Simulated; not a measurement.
**CH3FGaO (charge +1): density, localisation and related maps**

Input

```
crystal:
  periodic: [false, false, false]
  atoms:
    - {symbol: C, position_ang: [-0.432819, -0.248504, 1.277589]}
    - {symbol: F, position_ang: [1.122830, -0.459895, 0.827970]}
    - {symbol: Ga, position_ang: [3.022731, -0.123780, 0.233110]}
    - {symbol: O, position_ang: [-1.126871, 0.061005, 0.218215]}
    - {symbol: H, position_ang: [-1.444000, -0.723751, -0.260591]}
    - {symbol: H, position_ang: [-0.584255, -1.231456, 1.741778]}
    - {symbol: H, position_ang: [-0.298493, 0.598187, 1.957979]}
basis:
  gaussian:
    orbitals: def2-TZVPD
total_charge: 1
hamiltonian:
  xc: pbe0
output: {forces: true, orbitals: {seedname: orbitals}}
```

Run with:

```sh
dft run input.yaml --threads 2 --pin off --max-ram 4350MiB --events-out events.jsonl --progress --plain --runs-dir runs
```

Geometry: r2SCAN-D4/def2-SVP.

Method: isolated molecule in a Gaussian basis; Kohn-Sham density functional theory, functional PBE0.

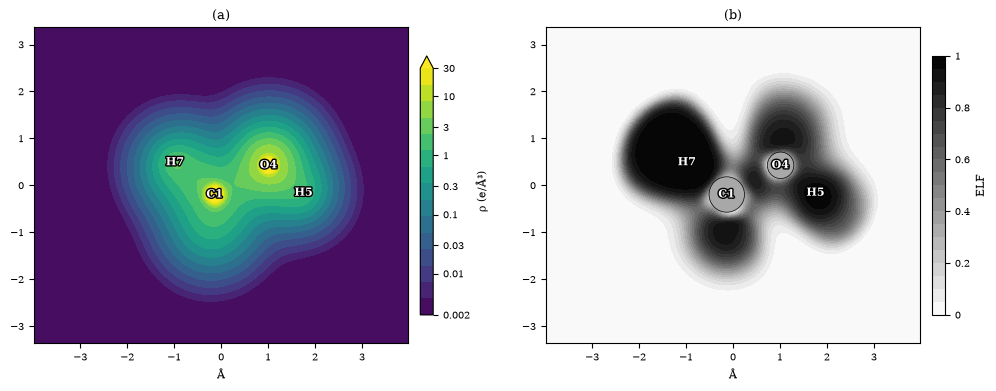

Figure 1. (a) electron density; (b) electron localisation function on the plane of atoms O4, C1 and H7. Grey discs cover the atomic cores in the ELF map.

Question: Describe what can be read from this map.

Answer: The section cuts through C, O and H sites.
C–O (1.30 Å): ρ is about 2.7 e/Å³ halfway; the ELF peaks at about 0.90 between the atoms: a short, strongly polar bond.
O–H (0.97 Å): ρ is about 3.8 e/Å³ halfway; the ELF climbs to about 1 towards the hydrogen, as it does in any bond to H: an ordinary covalent bond to hydrogen.
C–H (1.09 Å): ρ is about 2.2 e/Å³ halfway; the ELF climbs to about 1 towards the hydrogen: an ordinary covalent bond to hydrogen.
The ELF also peaks beside O4, away from the bonds: lone-pair regions.

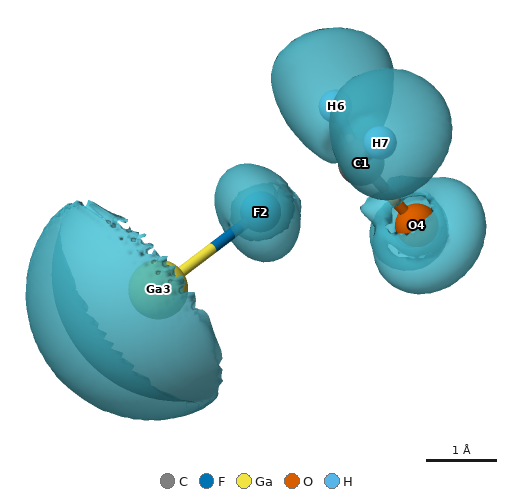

Figure 2. Isosurface of the ELF at 0.8 (cyan), seen at a tilt. Only the valence region is drawn (cores and ρ < 0.01 e/Å³ removed).

Question: What do the ELF domains correspond to?

Answer: The surface consists of two regions around hydrogen nuclei, one region wrapped around F (its valence shell), one region wrapped around Ga (its valence shell) and one joined region spread over several atoms (H, O), in which their bonds and any lone pairs are merged. Along the contacts the grid gives the following. Ga–F (2.02 Å): the ELF peaks at about 0.80 in the valence shell of F, 0.6 Å from its nucleus, and is about 0.15 at the midpoint.

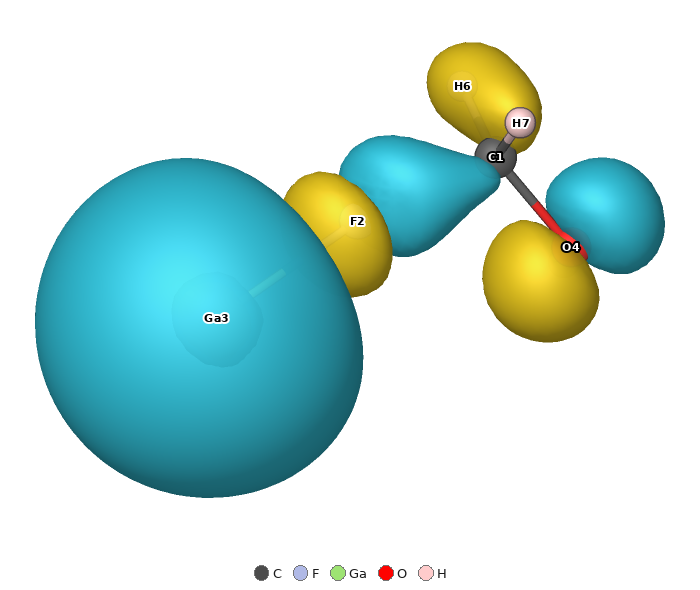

Figure 3. The HOMO at ±0.08 Å⁻³ᐟ² (yellow and cyan are the two phases), seen at a tilt.

Question: Describe this orbital and give its energy.

Answer: By Hirshfeld shares it lies mainly on Ga3 (about 80 %), F2 (about 10 %) and O4 (about 10 %). Its energy is −13.72 eV.

Run time: the run behind this (7 atoms in its input) took 5.7 s on 2 threads of Intel Xeon Platinum 8259CL (Skylake/Cascade Lake). The host was shared, and the program was a development build.
